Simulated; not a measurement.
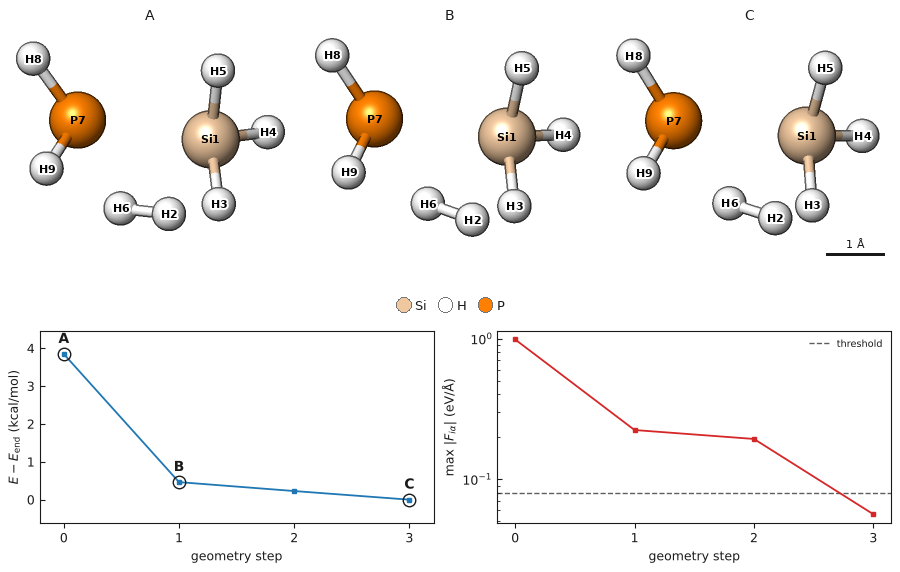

Frames of a constrained relaxation of SiPH$_{7}$, marked on the history of the run. The picture is a ball-and-stick view, seen at a tilt.

The reaction that was planned forms Si1–P7, H2–H6 and breaks Si1–H2, H6–P7 (atoms numbered from 1 in input order).

These are results of RKS PBE0-D4/def2-SVP, not measurements. Settings: held fixed: the distance between atoms 1 (Si) and 7 (P), the distance between atoms 2 (H) and 6 (H), the distance between atoms 1 (Si) and 2 (H), the distance between atoms 6 (H) and 7 (P), counting from 1; force threshold 0.08 eV/Å; at most 120 steps.

### Describe the path.

The atom that moves furthest after the best rigid fit is H6 (0.19 Å). By element the largest moves are H 0.19 Å, Si 0.09 Å, P 0.07 Å. Near-neighbour distances that change, for instance: P7–H9 1.386 → 1.429 Å, Si1–H5 1.469 → 1.507 Å, P7–H8 1.411 → 1.444 Å, Si1–H4 1.461 → 1.491 Å. Among the angles between lasting bonds that change: H3–Si1–H4 117.5° → 113.4°, H8–P7–H9 90.3° → 93.8°. Over 3 geometry steps the energy falls by 3.85 kcal/mol. Largest force component left free by the constraints: 0.98 eV/Å at the start, 0.056 eV/Å at the end. The run took about 9 core-seconds on a shared host. From step 0 to 1: H6 moves most (0.16 Å), energy −3.38 kcal/mol. From step 1 to 3: H9 moves most (0.09 Å), energy −0.46 kcal/mol.

```tsv
step	E − E(0), kcal/mol	largest force component, eV/Å
0	0.00	0.9842
1	-3.38	0.2234
2	-3.62	0.1931
3	-3.85	0.0563
```

Hardware: 2 threads of Intel Xeon at 2.3 GHz. The machine was shared with other jobs. The program was a development build.
